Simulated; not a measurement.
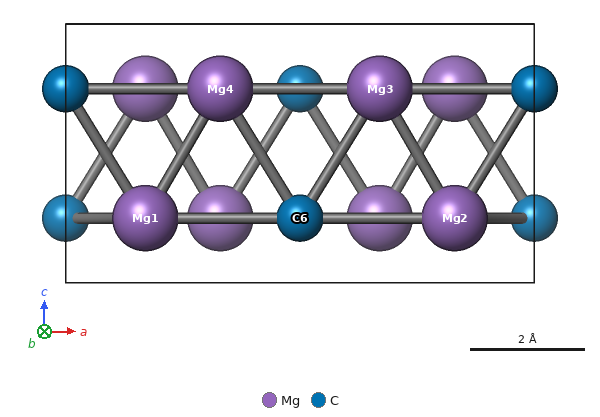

Fig. 1: The input geometry (ball-and-stick view of the cell 2 times as large as that of the calculation, set on its symmetry axes, along the b axis; atoms are numbered from 1 in the order of the input). Near neighbours in the crystal (not all of them lie inside the picture): Mg has 5 C at 2.70 to 2.73 Å and 5 Mg at 2.65 to 2.81 Å; C has 10 Mg at 2.70 to 2.73 Å.

**Run report: Mg2C, single-point calculation**

System: Mg2C (Cmcm, 6 atoms in the cell).
Method: DFT PBE, scalar-relativistic, plane waves, PAW, spin-polarised.

The structure was made by swapping elements on the sites of another compound; it need not be a known phase. It belongs to a series of runs on one base structure; here: VAu2 type (Cmcm, No. 63). Figures and captions count atoms from 1; the log counts them from 0 in places.

### Input file
```yaml
crystal:
  lattice:
    - [4.1347563337, -2.344750998, 0.0]
    - [4.1347563337, 2.344750998, 0.0]
    - [0.0, 0.0, 4.5666584926]
  atoms:
    - { symbol: Mg, position: [0.89, 0.45, 0.25] }
    - { symbol: Mg, position: [0.55, 0.11, 0.25] }
    - { symbol: Mg, position: [0.45, 0.89, 0.75] }
    - { symbol: Mg, position: [0.11, 0.55, 0.75] }
    - { symbol: C, position: [0.78, 0.22, 0.75], spin: 1.0 }
    - { symbol: C, position: [0.22, 0.78, 0.25], spin: 1.0 }
basis:
  ecutwfc: 420
kpoints:
  mp_grid: { grid: [4, 4, 4] }
hamiltonian:
  xc: pbe
scf:
  occupations: { method: gaussian, width: 0.1 }
  lower_state_search: "off"
output:
  forces: true
  stress: true
  eigenvalues: true
  populations: true
magnetization:
  spin_polarized: true
```

Run as:
```bash
dft run input.yaml --threads 1 --pin off --max-ram 2560MiB --backend cpu --events-out ev --progress --plain --runs-dir out
```

### What the program printed
```
Engine: dft, aarch64-unknown-linux-gnu
Pseudopotentials: kind: paw
Pseudopotential: Mg, paw, valence charge 10, recommended cutoff 420 eV (normal), Mg.paw
Pseudopotential: C, paw, valence charge 4, recommended cutoff 420 eV (normal), C.paw
Functional definition: PBE
  parameter kappa = 0.804
  parameter beta = 0.06672455060314922
  exchange = pbe_x(kappa = kappa, mu = beta*pi^2/3)
  correlation = pbe_c(beta = beta)
Crystal: 6 atoms, lattice volume = 88.547 Å³
Basis set: ecut = 420 eV, 1725 PW (Γ), exchange–correlation on 64×64×64 points (8 copies of the dense FFT grid, shifted against one another)
Bands: 31, of which v1, the nominal top of the filled ones, is band 24 counted from 1 (23 counted from 0)
Symmetry: 8 space group operations
Space group: Cmcm (ITA 63), of the structure as read, at distance tolerance 4.5e-5 Å
Magnetic group: BNS 63.457 (UNI 555), of the structure as read, at distance tolerance 4.5e-5 Å
k-points: 21 of 64
Non-local potential: Mg, projectors of the file, l = 0: 3, l = 1: 2, l = 2: 1
Non-local potential: C, projectors of the file, l = 0: 2, l = 1: 2, l = 2: 1
PAW form: soft (Blöchl's): semilocal exchange-correlation on the pseudo side does not see the compensation charge
PAW one-centre angular grid: Mg, 110 points (default); XC on 64 Gauss nodes
PAW one-centre angular grid: C, 110 points (default); XC on 64 Gauss nodes
Initial density: superposition of atomic densities (chi_scale 0.1, normalization cell, long waves kept (reshape's long-wave potential 0.02 eV rms))
Starting moments: Σ|m| = 2 μB on 2 of 6 sites
Initial wavefunctions: pseudopotential atomic-orbital guess
Functional: x = pbe(κ = 0.804, μ = 0.2195149727645171), c = pbe(β = 0.06672455060314922)
iter 1 solved again at ethr=7.38e-4 eV; its pass at ethr=3.10e-3 eV (dr2=3.54e-1 eV) is discarded
SCF iter   1: F=—  HF=-8189.284633 eV  |F-HF|=—  |Δ(HF+E_count)|=         —  Δρ=1.60e-2 (↑1.60e-2 ↓1.53e-2)  dr2=3.50e-1  dr2_m=1.06e-1  M=1.075 μB ∫|m|=1.240 μB  β_m=0.30  ethr=7.38e-4  ⟨swp⟩=1.0  Hψ=7186  notcnv=0
preconditioner: auto → Kerker (q_TF=auto, 2.464 Å⁻¹)  [metal: Δε(μ)=0.027 eV  Ē_g=7.541 eV  σ=0.100 eV  W_gap=0.15  n_scr=20 (ndim 8)  ℏωp=15.8 eV  f_vac=0.000  D(μ)=3.25/eV (n_scr^D=20)]
spin=Collinear: Kerker preconditioning applied to the charge; magnetization (m = ρ↑ − ρ↓) channel mixes plain (no charge-response kernel on spin).
SCF iter   2: F=—  HF=-8189.357699 eV  |F-HF|=—  |Δ(HF+E_count)|=   7.31e-2  Δρ=1.29e-2 (↑1.29e-2 ↓1.24e-2)  dr2=2.24e-1  dr2_m=7.42e-2  M=0.963 μB ∫|m|=1.129 μB  β_m=0.30  ethr=7.29e-4  ⟨swp⟩=1.9  Hψ=1422  notcnv=0
SCF iter   3: F=—  HF=-8189.423730 eV  |F-HF|=—  |Δ(HF+E_count)|=   6.60e-2  Δρ=9.21e-3 (↑9.21e-3 ↓8.66e-3)  dr2=1.60e-2  dr2_m=6.03e-2  M=0.788 μB ∫|m|=0.985 μB  β_m=0.30  ethr=4.67e-4  ⟨swp⟩=3.0  Hψ=2599  notcnv=0
SCF iter   4: F=—  HF=-8189.448384 eV  |F-HF|=—  |Δ(HF+E_count)|=   2.47e-2  Δρ=8.24e-3 (↑8.24e-3 ↓7.86e-3)  dr2=3.36e-3  dr2_m=5.15e-2  M=0.639 μB ∫|m|=0.867 μB  β_m=0.30  ethr=3.34e-5  ⟨swp⟩=2.1  Hψ=2163  notcnv=0
SCF iter   5: F=—  HF=-8189.475237 eV  |F-HF|=—  |Δ(HF+E_count)|=   2.69e-2  Δρ=7.52e-3 (↑7.52e-3 ↓7.43e-3)  dr2=3.34e-4  dr2_m=4.51e-2  M=0.503 μB ∫|m|=0.756 μB  β_m=0.30  ethr=7.01e-6  ⟨swp⟩=2.0  Hψ=2321  notcnv=0
SCF iter   6: F=—  HF=-8189.497819 eV  |F-HF|=—  |Δ(HF+E_count)|=   2.26e-2  Δρ=6.93e-3 (↑6.93e-3 ↓6.90e-3)  dr2=9.32e-5  dr2_m=3.88e-2  M=0.388 μB ∫|m|=0.657 μB  β_m=0.30  ethr=6.96e-7  ⟨swp⟩=2.0  Hψ=2330  notcnv=0
SCF iter   7: F=—  HF=-8189.516687 eV  |F-HF|=—  |Δ(HF+E_count)|=   1.89e-2  Δρ=6.38e-3 (↑6.38e-3 ↓6.20e-3)  dr2=1.77e-4  dr2_m=3.21e-2  M=0.299 μB ∫|m|=0.571 μB  β_m=0.30  ethr=1.94e-7  ⟨swp⟩=2.2  Hψ=1696  notcnv=0
SCF iter   8: F=—  HF=-8189.531842 eV  |F-HF|=—  |Δ(HF+E_count)|=   1.52e-2  Δρ=5.74e-3 (↑5.74e-3 ↓5.43e-3)  dr2=3.57e-4  dr2_m=2.52e-2  M=0.234 μB ∫|m|=0.498 μB  β_m=0.30  ethr=1.94e-7  ⟨swp⟩=2.1  Hψ=1696  notcnv=0  defer=1
SCF iter   9: F=—  HF=-8189.543501 eV  |F-HF|=—  |Δ(HF+E_count)|=   1.17e-2  Δρ=5.15e-3 (↑5.15e-3 ↓4.58e-3)  dr2=7.59e-4  dr2_m=1.91e-2  M=0.189 μB ∫|m|=0.436 μB  β_m=0.30  ethr=1.94e-7  ⟨swp⟩=2.0  Hψ=1658  notcnv=0  defer=1
SCF iter  10: F=—  HF=-8189.552233 eV  |F-HF|=—  |Δ(HF+E_count)|=   8.73e-3  Δρ=4.52e-3 (↑4.52e-3 ↓3.83e-3)  dr2=1.29e-3  dr2_m=1.39e-2  M=0.158 μB ∫|m|=0.384 μB  β_m=0.30  ethr=1.94e-7  ⟨swp⟩=2.0  Hψ=1679  notcnv=0  defer=1
SCF iter  11: F=—  HF=-8189.558494 eV  |F-HF|=—  |Δ(HF+E_count)|=   6.26e-3  Δρ=3.96e-3 (↑3.96e-3 ↓3.14e-3)  dr2=1.70e-3  dr2_m=9.98e-3  M=0.137 μB ∫|m|=0.339 μB  β_m=0.30  ethr=1.94e-7  ⟨swp⟩=2.0  Hψ=1647  notcnv=0  defer=1
Mixer restart at iter 11: flushing history
spin-set hold released at iteration 11 (site moments contracting): the magnetisation degrees of freedom join the quasi-Newton model from the next iteration; the mixer history was flushed
SCF iter  12: F=—  HF=-8189.562716 eV  |F-HF|=—  |Δ(HF+E_count)|=   4.22e-3  Δρ=3.21e-3 (↑3.21e-3 ↓2.74e-3)  dr2=7.93e-4  dr2_m=7.01e-3  M=0.123 μB ∫|m|=0.303 μB  β_m=0.48  ethr=1.94e-7  ⟨swp⟩=2.0  Hψ=1659  notcnv=0  defer=1
SCF iter  13: F=—  HF=-8189.572385 eV  |F-HF|=—  |Δ(HF+E_count)|=   9.67e-3  Δρ=1.45e-3 (↑1.45e-3 ↓1.18e-3)  dr2=2.39e-4  dr2_m=1.38e-3  M=0.061 μB ∫|m|=0.162 μB  β_m=0.74  ethr=1.94e-7  ⟨swp⟩=3.0  Hψ=1930  notcnv=0  defer=2
SCF iter  14: F=—  HF=-8189.575319 eV  |F-HF|=—  |Δ(HF+E_count)|=   2.93e-3  Δρ=3.28e-4 (↑2.05e-4 ↓3.28e-4)  dr2=5.66e-5  dr2_m=4.76e-5  M=0.008 μB ∫|m|=0.041 μB  β_m=0.87  ethr=1.94e-7  ⟨swp⟩=3.0  Hψ=1974  notcnv=0  defer=4
SCF iter  15: F=—  HF=-8189.575495 eV  |F-HF|=—  |Δ(HF+E_count)|=   1.75e-4  Δρ=6.92e-5 (↑6.92e-5 ↓6.85e-5)  dr2=5.18e-6  dr2_m=2.39e-6  M=-0.003 μB ∫|m|=0.005 μB  β_m=0.94  ethr=1.18e-7  ⟨swp⟩=2.0  Hψ=1677  notcnv=0  defer=8
SCF iter  16: F=—  HF=-8189.575504 eV  |F-HF|=—  |Δ(HF+E_count)|=   9.38e-6  Δρ=2.55e-5 (↑1.99e-5 ↓2.55e-5)  dr2=2.13e-7  dr2_m=3.08e-7  M=-0.001 μB ∫|m|=0.002 μB  β_m=0.97  ethr=1.08e-8  ⟨swp⟩=2.0  Hψ=1606  notcnv=0  defer=11
iter 17 did not close the SCF: its close was put off for a magnetic moment that had not settled (scf_convergence_deferred on its scf_iter line)
SCF iter  17: F=-8189.575506 eV  HF=-8189.575505 eV  |F-HF|=1.37e-7  |Δ(HF+E_count)|=   1.46e-6  Δρ=1.20e-5 (↑8.94e-6 ↓1.20e-5)  dr2=8.91e-8  dr2_m=7.05e-8  M=-0.001 μB ∫|m|=0.001 μB  β_m=0.98  ethr=2.08e-10  ⟨swp⟩=8.5  Hψ=5609  notcnv=0
iter 18 did not close the SCF: its close was put off for a magnetic moment that had not settled (scf_convergence_deferred on its scf_iter line)
SCF iter  18: F=-8189.575506 eV  HF=-8189.575506 eV  |F-HF|=5.61e-9  |Δ(HF+E_count)|=   3.54e-7  Δρ=2.44e-6 (↑2.13e-6 ↓2.44e-6)  dr2=3.50e-9  dr2_m=3.83e-9  M=-0.000 μB ∫|m|=0.000 μB  β_m=0.99  ethr=1.86e-10  ⟨swp⟩=2.6  Hψ=4337  notcnv=0
iter 19 did not close the SCF: its close was put off for a magnetic moment that had not settled (scf_convergence_deferred on its scf_iter line)
SCF iter  19: F=-8189.575506 eV  HF=-8189.575506 eV  |F-HF|=7.28e-11  |Δ(HF+E_count)|=   1.52e-8  Δρ=3.74e-7 (↑3.74e-7 ↓3.51e-7)  dr2=1.39e-10  dr2_m=7.11e-11  M=-0.000 μB ∫|m|=0.000 μB  β_m=1.00  ethr=7.29e-12  ⟨swp⟩=1.2  Hψ=3454  notcnv=0
SCF iter  20: F=-8189.575506 eV  HF=-8189.575506 eV  |F-HF|=9.09e-13  |Δ(HF+E_count)|=  2.32e-10  Δρ=1.12e-7 (↑1.12e-7 ↓9.03e-8)  dr2=1.15e-11  dr2_m=5.02e-12  M=-0.000 μB ∫|m|=0.000 μB  ethr=1.00e-12  ⟨swp⟩=1.0  Hψ=3098  notcnv=0
WARN: the starting moments were not kept: the SCF closed with an absolute magnetisation of 8.3e-6 μB, where they sum to 2 μB in size (2 sites). That is at most 0.1 of that sum. Measured as dr2_m measures the in/out step, that magnetisation stands 4.8e-12 eV from none, at or under the dr2_threshold of 1.0e-7 eV: it is no larger than a step whose dr2_m would equal this threshold. The system may hold no moment; this SCF shows only that its start led to no more than that. To try another start: raise the starting moments (crystal.atoms[].spin, magnetization.per_species, magnetization.initial_magnetization, or on a non-collinear deck that types none of these the spinor_matrix: blocks that start its atoms; where the total moment is fixed, keep their sum and leave initial_magnetization as it is; typed ones take the place of any that the run laid by itself, positive ones on a crystal's lanthanoids without a Hubbard term where scf.initial_density.shell_occupations: [] is typed) or, if the notice of its spin-set hold's release reads "site moments contracting" or "site moments show no strong build", lengthen the hold (scf.mixing.spin_hold: { on: { confirm: 4 } }). Each may lead to a state that holds a moment. A second SCF, from the converged charge density, with the starting moments and any scf.initial_density.shell_occupations laid on it anew, would have followed, and was not run: the deck does not ask for one (magnetization.retry_lost_moments is false, the default). To let it run, set magnetization.retry_lost_moments: true and run the deck again, where that key's refused combinations let it; where memory then withholds it, that run's warning says so.
SCF 1 converged in 20 iterations: F = -8189.575506 eV  dr2 = 1.15e-11
  greatest PAW one-centre occupation: 1.000 electrons in one spin orbital (limit 2), on the Mg atom at site 3 (counted from 0), in its partial waves of l = 0
```

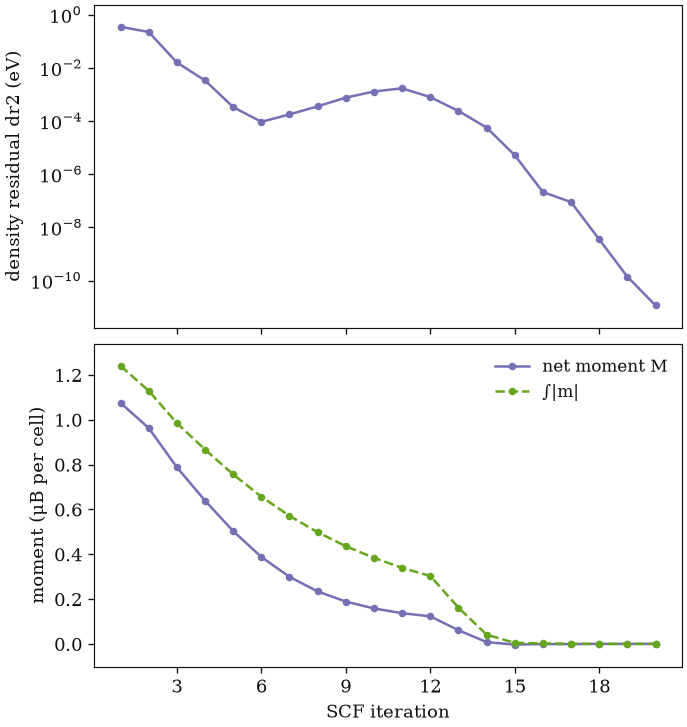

Fig. 2: Convergence of the self-consistent field: density residual dr2 and magnetic moment against the SCF iteration. The residual falls unevenly and jumps up by a factor of two or more 2 times on the way down. The net moment goes from 1.1 to 0.0 μB per cell, and ∫|m| falls to zero.

```
SCF converged after 20 iterations
Magnetization: -0.0000 μB (24.0000 up, 24.0000 down)
Absolute magnetization: 0.0000 μB (∫|ρ↑−ρ↓|, with the PAW one-centre terms)
Spin contamination: 0.0000 ħ² per cell (⟨S²⟩ above its minimum at these occupations)
Per-site moments (μB) at R_I (Å): [(-5.017200102198519e-7, 1.0947514907496094), (-5.017200098023324e-7, 1.0947514907496094), (-5.017200099420626e-7, 1.0947514907496094), (-5.017200103101839e-7, 1.0947514907496094), (-4.711800603517595e-7, 1.1121510610230831), (-4.711800601716928e-7, 1.1121510610230831)]
Free energy (F): -8189.575506 eV
Harris-Foulkes:  -8189.575506 eV  (|F-HF|=9.09e-13)
Internal energy: -8189.563439 eV  (E = F + TS)
E sigma→0 (E₀):  -8189.569473 eV
Entropy (-TS):   -0.012066 eV (-2.011 meV/atom)
Fermi energy:    7.834809 eV
--- Per-component energies (eV) ---
  E_band       = -1338.298089
  E_kinetic    = 460.224567
  E_local      = -6279.002799  (includes V_loc(G=0)·N_el)
  E_nonlocal   = 437.442790
  E_hartree    = 2212.364134
  E_xc         = -207.905203
  E_vxc        = -263.205888  (∫ρ·V_xc dr)
  E_paw        = -1363.579981  (= ΣΔE_a)
  E_vpaw       = -118.484892  (= ΣTr[D̂ρ^β])
  E_aug_tail   = -0.000016  (compensation charges beyond the density's cutoff)
  E_ewald      = -3449.106932
  E_smearing   = -0.012066  (= −TS)
  E_closure    = 0.000000  (closes the sum)
  Σ components = -8189.575506   (vs F -8189.575506, Δ=0.00e0)
--- Forces (eV/Å), atoms counted from 1 ---
  atom   1  Mg    -2.29745623    -0.19150091     0.00000000
  atom   2  Mg     2.29745623    -0.19150091    -0.00000000
  atom   3  Mg    -2.29745623     0.19150091     0.00000000
  atom   4  Mg     2.29745623     0.19150091    -0.00000000
  atom   5  C     -0.00000000     0.29098631    -0.00000000
  atom   6  C      0.00000000    -0.29098631     0.00000000
  max |Σ_I F_I| component: 4.44e-16 eV/Å
--- Stress (GPa, compression-positive) ---
       -8.673277       0.000000      -0.000000
        0.000000       2.995511      -0.000000
       -0.000000      -0.000000       4.838223
  P = ⅓ Tr σ = -0.2798 GPa (-2.798 kbar)
--- Band table (eV; the first three rows and the last of 42) ---
  k-point 0 ↑: bands = ["-68.3974", "-68.3834", "-68.3827", "-68.3726", "-35.2006", "-35.1861", "-35.1728", "-35.1705", "-35.1630", "-35.1487", "-35.1187", "-35.1033", "-35.1026", "-35.1021", "-35.1009", "-35.1003", "-3.4276", "-0.7057", "4.2782", "4.5574", "5.0017", "5.2015", "5.7199", "7.4273", "7.8197", "8.0623", "8.9259", "10.5344", "11.4623", "12.4226", "12.7534"]
  k-point 1 ↑: bands = ["-68.3953", "-68.3855", "-68.3812", "-68.3741", "-35.1952", "-35.1861", "-35.1757", "-35.1685", "-35.1631", "-35.1431", "-35.1312", "-35.1097", "-35.1014", "-35.1006", "-35.0996", "-35.0957", "-3.1064", "-1.1977", "4.1818", "4.6984", "5.1995", "5.4260", "5.7462", "7.4114", "7.4203", "7.8117", "8.8074", "10.4135", "10.7888", "12.1036", "12.6544"]
  k-point 2 ↑: bands = ["-68.3904", "-68.3904", "-68.3776", "-68.3776", "-35.1841", "-35.1841", "-35.1797", "-35.1797", "-35.1484", "-35.1484", "-35.1276", "-35.1276", "-35.1012", "-35.1012", "-35.0941", "-35.0941", "-2.2387", "-2.2387", "4.4939", "4.4939", "5.5905", "5.5905", "6.2134", "6.2134", "7.5449", "7.5449", "8.9546", "8.9546", "11.6977", "11.6977", "12.8943"]
  k-point 20 ↓: bands = ["-68.3877", "-68.3877", "-68.3804", "-68.3804", "-35.1857", "-35.1857", "-35.1684", "-35.1684", "-35.1610", "-35.1610", "-35.1135", "-35.1135", "-35.1098", "-35.1098", "-35.0971", "-35.0971", "-1.7407", "-1.7407", "2.4500", "2.4500", "5.1399", "5.1399", "5.6036", "5.6036", "9.9147", "9.9147", "11.4206", "11.4206", "12.0862", "12.0862", "13.5650"]
--- Löwdin populations: 6 sites ---
  site symbol       q [e]    m [muB]
     0     Mg      8.9269    -0.0000
     1     Mg      8.9269    -0.0000
     2     Mg      8.9269    -0.0000
     3     Mg      8.9269    -0.0000
     4      C      5.5786    -0.0000
     5      C      5.5786    -0.0000
  spilling = 0.023646 (of n_electrons = 48.000000)
```

### File populations.tsv
```
# site	symbol	l	j	q_up	q_dn
# orbitals = lowdin
# n_electrons = 48.000000
# spilling = 0.023646
0	Mg	0_2S	-	0.998508	0.998508
0	Mg	0_3S	-	0.465046	0.465046
0	Mg	1_2P	-	2.999921	2.999921
1	Mg	0_2S	-	0.998508	0.998508
1	Mg	0_3S	-	0.465046	0.465046
1	Mg	1_2P	-	2.999921	2.999921
2	Mg	0_2S	-	0.998508	0.998508
2	Mg	0_3S	-	0.465046	0.465046
2	Mg	1_2P	-	2.999921	2.999921
3	Mg	0_2S	-	0.998508	0.998508
3	Mg	0_3S	-	0.465046	0.465046
3	Mg	1_2P	-	2.999921	2.999921
4	C	0_2S	-	0.944541	0.944541
4	C	1_2P	-	1.844756	1.844757
5	C	0_2S	-	0.944541	0.944541
5	C	1_2P	-	1.844756	1.844757
```

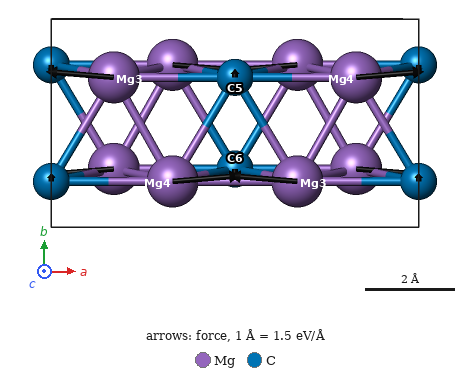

Fig. 3: Forces on the atoms as black arrows (ball-and-stick view of the cell 2 times as large as that of the calculation, set on its symmetry axes, along the c axis; atoms are numbered from 1 in the order of the input). The largest act on all 4 Mg atoms (2.31 eV/Å). The geometry is not a stationary point of this energy.

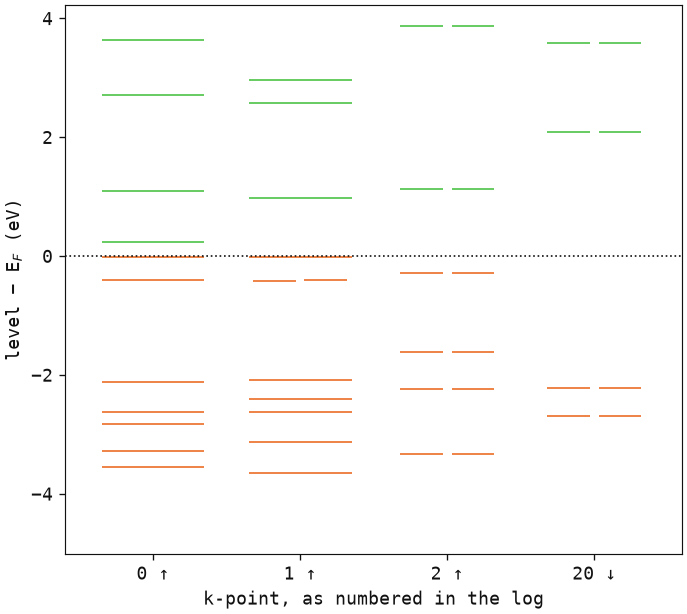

Fig. 4: Kohn–Sham levels near the Fermi level (dotted) at the few k-points that the log prints; levels within 0.02 eV of each other stand side by side. The system is metallic on the full mesh.

### Key numbers

```csv
quantity,value
outcome,converged
space group (tolerance 0.01 Å),Cmcm (63)
electrons treated,48
free energy,−8189.5755 eV
Fermi energy,7.835 eV
gap on the k-point mesh,none (metallic)
net moment of the cell,0.00 μB
integrated absolute moment,0.00 μB
pressure,−0.28 GPa
largest force (length of the vector),2.305 eV/Å
hardware,"1 thread of Arm Neoverse V1, 24 GiB of memory available, shared host"
wall time,15 s
peak memory,0.37 GiB
```

### Notes

The program warns: some starting moments were not kept.
